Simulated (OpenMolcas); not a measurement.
# C₂H₄Si: single-point calculation (part 1 of 3)

C₂H₄Si, multiplicity 3, computed with HF/6-311+G**, UHF (OpenMolcas 26.06).

The run did not end well. The geometry is that of the parent species in another charge or spin state. The geometry comes from this level: PBE0-D4/def2-TZVP.

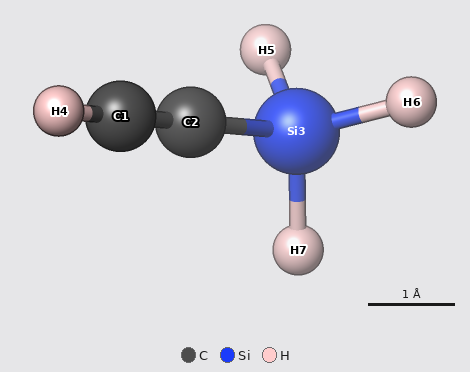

*The input geometry (ball-and-stick view, seen at a tilt; atoms are numbered from 1 in the order of the input).*

Bond lengths as drawn: C–C 1.21 Å, C–H 1.07 Å, C–Si 1.82 Å and H–Si 1.48 Å.

**Input file**
```
* C2H4Si Hartree-Fock

&GATEWAY
 BasLib=$CurrDir
 Coord
 7
 angstrom
 C       -0.580700      -1.871400       0.172200
 C       -0.218500      -0.726500       0.062400
 Si       0.329800       1.004300      -0.103800
 H       -0.901000      -2.883500       0.269300
 H       -0.094500       1.528300      -1.425000
 H       -0.281700       1.818100       0.974900
 H        1.807900       1.062900       0.004400
 Basis=6-311pGss
 Group=NoSym

&SEWARD

&SCF
 UHF
 Spin=3
 Thresholds=1e-10 1e-07 1e-07 1e-05
 PrOrbitals=1 1
```

Run as:
```bash
export MOLCAS_MEM=1860
pymolcas job.input > job.log
```

**Log**
```
--- Start Module: gateway ---

                                              &GATEWAY

                       available to each process: 1.9 GB of memory, 1 thread

 Basis Set     1 Label: C.6-311PGSS
 Basis set is read from library:.
 basistype.tbl is not found

 Basis Set     2 Label: SI.6-311PGSS
 Basis set is read from library:.
 basistype.tbl is not found

 Basis Set     3 Label: H.6-311PGSS
 Basis set is read from library:.
 basistype.tbl is not found

++    Symmetry information:
      ---------------------

                    Character Table for C1

                             E
                    a        1  x, y, xy, Rz, z, xz, Ry, yz, Rx, I
--

++    Basis set information:
      ----------------------

      Basis set label: C.6-311PGSS.........

      Electronic valence basis set:
      ------------------
      Associated Effective Charge   6.000000 au
      Associated Actual Charge      6.000000 au
      Nuclear Model: Point charge

      Shell  nPrim  nBasis  Cartesian Spherical Contaminant
         s      12       5        X
         p       6       4        X
         d       1       1                 X

      Basis set label: SI.6-311PGSS.........

      Electronic valence basis set:
      ------------------
      Associated Effective Charge  14.000000 au
      Associated Actual Charge     14.000000 au
      Nuclear Model: Point charge

      Shell  nPrim  nBasis  Cartesian Spherical Contaminant
         s      13       7        X
         p      10       6        X
         d       1       1                 X

      Basis set label: H.6-311PGSS.........

      Electronic valence basis set:
      ------------------
      Associated Effective Charge   1.000000 au
      Associated Actual Charge      1.000000 au
      Nuclear Model: Point charge

      Shell  nPrim  nBasis  Cartesian Spherical Contaminant
         s       5       3        X
         p       1       1        X
--

++    Molecular structure info:
      -------------------------

                    ************************************************
                    **** Cartesian Coordinates / bohr, angstrom ****
                    ************************************************

     Center  Label                x              y              z                     x              y              z
        1      C1              -1.097364      -3.536433       0.325411             -0.580700      -1.871400       0.172200
        2      C2              -0.412905      -1.372886       0.117919             -0.218500      -0.726500       0.062400
        3      SI3              0.623232       1.897852      -0.196154              0.329800       1.004300      -0.103800
        4      H4              -1.702643      -5.449025       0.508903             -0.901000      -2.883500       0.269300
        5      H5              -0.178579       2.888068      -2.692860             -0.094500       1.528300      -1.425000
        6      H6              -0.532336       3.435711       1.842294             -0.281700       1.818100       0.974900
        7      H7               3.416436       2.008590       0.008315              1.807900       1.062900       0.004400

                    ***************************************
                    *    InterNuclear Distances / bohr    *
                    ***************************************

               1 C1            2 C2            3 SI3           4 H4            5 H5            6 H6
    1 C1       0.000000
    2 C2       2.278700        0.000000
    3 SI3      5.723979        3.445279        0.000000
    4 H4       2.014458        4.293158        7.738437        0.000000
    5 H5       7.157398        5.109904        2.803029        9.059867        0.000000
    6 H6       7.157583        5.109828        2.802787        9.060137        4.581776        0.000000
    7 H7       7.156970        5.109819        2.802866        9.059337        4.581917        4.581807

               7 H7
    7 H7       0.000000

                    *******************************************
                    *    InterNuclear Distances / angstrom    *
                    *******************************************

               1 C1            2 C2            3 SI3           4 H4            5 H5            6 H6
    1 C1       0.000000
    2 C2       1.205836        0.000000
    3 SI3      3.028999        1.823163        0.000000
    4 H4       1.066005        2.271841        4.095004        0.000000
    5 H5       3.787532        2.704045        1.483299        4.794275        0.000000
    6 H6       3.787630        2.704004        1.483171        4.794418        2.424572        0.000000
    7 H7       3.787306        2.704000        1.483213        4.793995        2.424646        2.424588

               7 H7
    7 H7       0.000000

                    **************************************
                    *    Valence Bond Angles / degree    *
                    **************************************
                          Atom centers                 Phi
                      2 C2       1 C1       4 H4       179.99
                      5 H5       3 SI3      6 H6       109.64
                      5 H5       3 SI3      7 H7       109.64
                      6 H6       3 SI3      7 H7       109.64
--

            Nuclear Potential Energy             83.04789072 au

--- Stop Module: gateway /rc=_RC_ALL_IS_WELL_ ---

--- Start Module: seward ---

                                              &SEWARD

                       available to each process: 1.9 GB of memory, 1 thread

               SEWARD will generate:
                  Multipole Moment integrals up to order  2
                  Kinetic Energy integrals
                  Nuclear Attraction integrals (point charge)
                  One-Electron Hamiltonian integrals
                  Velocity integrals
                  Orbital angular momentum around (  0.0058  -0.0520  -0.0090 )
                  Velocity quadrupole around (  0.0058  -0.0520  -0.0090 )
                  Two-Electron Repulsion integrals

                   Integrals are discarded if absolute value <: 1.00E-14
                   Integral cutoff threshold is set to       <: 1.00E-16

            Nuclear Potential Energy             83.04789072 au

      Basis set specifications :
      Symmetry species         a
      Basis functions           98

--- Stop Module: seward /rc=_RC_ALL_IS_WELL_ ---
--- Module seward spent 2 seconds ---

--- Start Module: scf ---

                                                &SCF

                       available to each process: 1.9 GB of memory, 1 thread

++    Input section:
      --------------

      Header of the integral files:

      Cartesian coordinates in angstrom:
      -----------------------------------------------------
      No.  Label        X            Y            Z
      -----------------------------------------------------
       1   C1        -0.58070000  -1.87140000   0.17220000
       2   C2        -0.21850000  -0.72650000   0.06240000
       3   SI3        0.32980000   1.00430000  -0.10380000
       4   H4        -0.90100000  -2.88350000   0.26930000
       5   H5        -0.09450000   1.52830000  -1.42500000
       6   H6        -0.28170000   1.81810000   0.97490000
       7   H7         1.80790000   1.06290000   0.00440000
      -----------------------------------------------------
      Nuclear repulsion energy =   83.04789072
--

++    Orbital specifications:
      -----------------------

      Symmetry species               1
                                     a
      Frozen orbitals                0
      Start temperature = 0.500
      End temperature   = 0.010
      Temperature Factor= 0.460
      Deleted orbitals               0
      Total number of orbitals      98
      Number of basis functions     98
--

      Molecular charge                           0.000

++    Optimization specifications:
      ----------------------------

      SCF Algorithm: Conventional USCF
      D(i)-D(i-1) density differences are used
      Number of density matrices in core                 5
      Maximum number of NDDO SCF iterations            400
      Maximum number of HF SCF iterations              400
      Threshold for SCF energy change             1.00E-10
      Threshold for density matrix                1.00E-07
      Threshold for Fock matrix                   1.00E-07
      Threshold for linear dependence             1.00E-09
      Threshold at which DIIS is turned on        1.50E-01
      Maximum depth in the DIIS procedure                5
      Maximum depth in the BFGS Hessian update          30
      Threshold at which QNR/C2DIIS is turned on  7.50E-02
      Threshold for Norm(delta) (QNR/C2DIIS)      1.00E-05
      All orbitals punched on: UHFORB
--

      Input vectors read from INPORB
      Orbital file label: *Guess orbitals

++ Convergence information
                               UHF SCF        iterations: Energy and convergence statistics

Iter     Tot. SCF        One-elec.       Two-elec.     Energy      Max Dij or  Max Fij      DNorm      TNorm      AccCon     Time
         Energy          Energy          Energy        Change      Delta Norm                                                in Sec.
   1  -361.593369101  -665.645522213   221.004262396   0.00E+00    1.26E-01*   1.52E+01*    7.54E+01   1.50E+02   None         0.
   2  -362.089138180  -647.820751153   202.683722257  -4.96E-01*   1.73E-01*   1.65E-01*    8.39E+03   1.44E+02   EDIIS        0.
   3  -364.851673375  -675.372039604   227.472475514  -2.76E+00*   6.63E-01*   4.83E-01*    6.54E+03   1.52E+02   EDIIS        0.
   4  -361.704142470  -651.779237602   207.027204416   3.15E+00*   1.52E-01*   2.88E-01*    4.95E+02   1.45E+02   EDIIS        0.
   5  -366.403695998  -666.392035853   216.940449139  -4.70E+00*   3.84E-01*   2.55E-01*    1.60E+02   1.49E+02   EDIIS        0.
   6  -366.249886779  -671.440565243   222.142787748   1.54E-01*   3.71E-02*   1.08E-01*    3.56E+02   1.51E+02   EDIIS        0.
   7  -366.589691558  -669.523322530   219.885740256  -3.40E-01*   1.65E-01*   4.21E-02*    2.30E+02   1.50E+02   EDIIS        0.
   8  -366.600462261  -668.709169444   219.060816467  -1.08E-02*   7.65E-02*   3.66E-02*    1.88E+00   1.50E+02   EDIIS        0.
   9  -366.776915581  -669.222906750   219.398100453  -1.76E-01*   1.42E-01*   4.15E-02*    2.65E+00   1.50E+02   EDIIS        0.
  10  -366.791270102  -669.441842445   219.602681627  -1.44E-02*   6.18E-02*   1.64E-02*    1.28E+00   1.50E+02   EDIIS        0.
  11  -366.794807780  -669.499484132   219.656785636  -3.54E-03*   4.14E-02*   6.84E-03*    5.88E-01   1.50E+02   EDIIS        0.

       Fermi aufbau procedure completed!
      nOcc(alpha)=   16
      nOcc(beta) =   14

  12  -366.795856030  -669.526255892   219.682509146  -1.05E-03*   9.27E-03*   1.11E-02*    2.85E-01   1.50E+02   c2DIIS       0.
  13  -366.796437838  -669.561173054   219.716844500  -5.82E-04*   1.51E-02*   1.66E-03*    5.60E-02   1.50E+02   QNRc2DIIS    0.
  14  -366.796485709  -669.559907581   219.715531155  -4.79E-05*   6.50E-02*   1.44E-03*    2.20E-02   1.50E+02   QNRc2DIIS    0.
  15  -366.796582136  -669.565651342   219.721178490  -9.64E-05*   1.28E-02*   6.97E-04*    8.48E-02   1.50E+02   QNRc2DIIS    0.
  16  -366.796592994  -669.561826789   219.717343079  -1.09E-05*   1.39E-02*   5.01E-04*    1.80E-02   1.50E+02   QNRc2DIIS    0.
  17  -366.796600632  -669.563342830   219.718851483  -7.64E-06*   1.71E-03*   1.47E-04*    2.40E-02   1.50E+02   QNRc2DIIS    0.
  18  -366.796601094  -669.562799346   219.718307536  -4.62E-07*   2.14E-03*   1.17E-04*    3.15E-03   1.50E+02   QNRc2DIIS    0.
  19  -366.796601417  -669.562417440   219.717925307  -3.23E-07*   3.86E-04*   2.56E-05*    5.98E-03   1.50E+02   QNRc2DIIS    0.
  20  -366.796601440  -669.562293081   219.717800925  -2.35E-08*   5.99E-04*   2.57E-05*    8.69E-04   1.50E+02   QNRc2DIIS    0.
  21  -366.796601465  -669.562259251   219.717767070  -2.50E-08*   6.84E-04*   1.79E-05*    7.82E-04   1.50E+02   QNRc2DIIS    0.
  22  -366.796601481  -669.562386018   219.717893821  -1.64E-08*   4.53E-04*   1.08E-05*    6.86E-04   1.50E+02   QNRc2DIIS    0.
  23  -366.796601488  -669.562338060   219.717845856  -6.76E-09*   7.46E-05*   4.04E-06*    6.41E-04   1.50E+02   QNRc2DIIS    0.
  24  -366.796601489  -669.562364898   219.717872693  -5.04E-10*   5.07E-05*   2.01E-06*    9.76E-05   1.50E+02   QNRc2DIIS    0.
  25  -366.796601489  -669.562334970   219.717842765  -2.30E-10*   6.69E-06    1.72E-06*    1.93E-04   1.50E+02   QNRc2DIIS    0.
  26  -366.796601489  -669.562353300   219.717861095  -1.15E-11    2.13E-06    4.65E-07*    1.61E-05   1.50E+02   QNRc2DIIS    0.
  27  -366.796601489  -669.562352656   219.717860451   2.84E-13*   6.04E-06    4.69E-07*    7.28E-06   1.50E+02   QNRc2DIIS    0.
  28  -366.796601489  -669.562354901   219.717862696  -4.66E-12    9.53E-07    4.66E-07*    1.65E-05   1.50E+02   QNRc2DIIS    0.
  29  -366.796601489  -669.562354129   219.717861924  -1.02E-12    2.41E-06    4.67E-07*    1.69E-06   1.50E+02   QNRc2DIIS    0.
  30  -366.796601489  -669.562354411   219.717862206   6.82E-13*   2.24E-06    4.72E-07*    8.47E-06   1.50E+02   QNRc2DIIS    0.
  31  -366.796601489  -669.562352813   219.717860608  -2.10E-12    1.28E-06    4.72E-07*    4.42E-06   1.50E+02   QNRc2DIIS    0.
  32  -366.796601489  -669.562352726   219.717860521  -1.19E-12    1.57E-06    4.73E-07*    1.97E-06   1.50E+02   QNRc2DIIS    0.
  33  -366.796601489  -669.562352524   219.717860319  -1.36E-12    1.03E-06    4.73E-07*    2.71E-06   1.50E+02   QNRc2DIIS    0.
  34  -366.796601489  -669.562352655   219.717860450  -4.55E-13    1.06E-06    4.74E-07*    1.37E-06   1.50E+02   QNRc2DIIS    0.
  35  -366.796601489  -669.562352745   219.717860540  -9.66E-13    1.38E-06    4.74E-07*    1.37E-06   1.50E+02   QNRc2DIIS    0.
  36  -366.796601489  -669.562352747   219.717860542  -1.36E-12    1.24E-06    4.74E-07*    1.94E-06   1.50E+02   QNRc2DIIS    0.
  37  -366.796601489  -669.562352707   219.717860502  -6.82E-13    1.23E-06    4.74E-07*    1.62E-06   1.50E+02   QNRc2DIIS    0.
  38  -366.796601489  -669.562352672   219.717860467  -7.96E-13    1.18E-06    4.74E-07*    1.58E-06   1.50E+02   QNRc2DIIS    0.
  39  -366.796601489  -669.562352649   219.717860444  -1.08E-12    1.21E-06    4.74E-07*    1.46E-06   1.50E+02   QNRc2DIIS    0.
  40  -366.796601489  -669.562352630   219.717860425  -7.96E-13    1.24E-06    4.74E-07*    1.50E-06   1.50E+02   QNRc2DIIS    0.
  41  -366.796601489  -669.562352612   219.717860407  -1.08E-12    1.22E-06    4.74E-07*    1.54E-06   1.50E+02   QNRc2DIIS    0.
  42  -366.796601489  -669.562352601   219.717860396  -7.39E-13    1.21E-06    4.74E-07*    1.49E-06   1.50E+02   QNRc2DIIS    0.
  43  -366.796601489  -669.562352593   219.717860388  -6.82E-13    1.21E-06    4.74E-07*    1.47E-06   1.50E+02   QNRc2DIIS    0.
  44  -366.796601489  -669.562352583   219.717860378  -9.09E-13    1.22E-06    4.74E-07*    1.45E-06   1.50E+02   QNRc2DIIS    0.
  45  -366.796601489  -669.562352577   219.717860372  -1.02E-12    1.22E-06    4.74E-07*    1.46E-06   1.50E+02   QNRc2DIIS    0.
  46  -366.796601489  -669.562352567   219.717860362  -5.68E-13    1.21E-06    4.74E-07*    1.47E-06   1.50E+02   QNRc2DIIS    0.
  47  -366.796601489  -669.562352561   219.717860356  -7.96E-13    1.21E-06    4.74E-07*    1.45E-06   1.50E+02   QNRc2DIIS    0.
  48  -366.796601489  -669.562352558   219.717860353  -1.19E-12    1.21E-06    4.74E-07*    1.44E-06   1.50E+02   QNRc2DIIS    0.
  49  -366.796601489  -669.562352555   219.717860350  -9.66E-13    1.21E-06    4.74E-07*    1.44E-06   1.50E+02   QNRc2DIIS    0.
  50  -366.796601489  -669.562352548   219.717860343  -7.39E-13    1.22E-06    4.74E-07*    1.44E-06   1.50E+02   QNRc2DIIS    0.
  51  -366.796601489  -669.562352545   219.717860340  -9.66E-13    1.22E-06    4.74E-07*    1.44E-06   1.50E+02   QNRc2DIIS    0.
  52  -366.796601489  -669.562352540   219.717860335  -1.31E-12    1.22E-06    4.74E-07*    1.43E-06   1.50E+02   QNRc2DIIS    0.
  53  -366.796601489  -669.562352553   219.717860348  -9.66E-13    1.21E-06    4.74E-07*    1.46E-06   1.50E+02   QNRc2DIIS    0.
  54  -366.796601489  -669.562352551   219.717860346  -1.02E-12    1.21E-06    4.74E-07*    1.43E-06   1.50E+02   QNRc2DIIS    0.
  55  -366.796601489  -669.562352550   219.717860345  -4.55E-13    1.21E-06    4.74E-07*    1.43E-06   1.50E+02   QNRc2DIIS    0.
  56  -366.796601489  -669.562352548   219.717860343  -9.09E-13    1.21E-06    4.75E-07*    1.43E-06   1.50E+02   QNRc2DIIS    0.
```

Run time: the OpenMolcas run behind this (7 atoms in its input) was stopped at its time limit after 2.9 min of wall time on one thread of Intel Xeon Platinum 8488C (Sapphire Rapids). The host was shared with other jobs, which can slow a run.
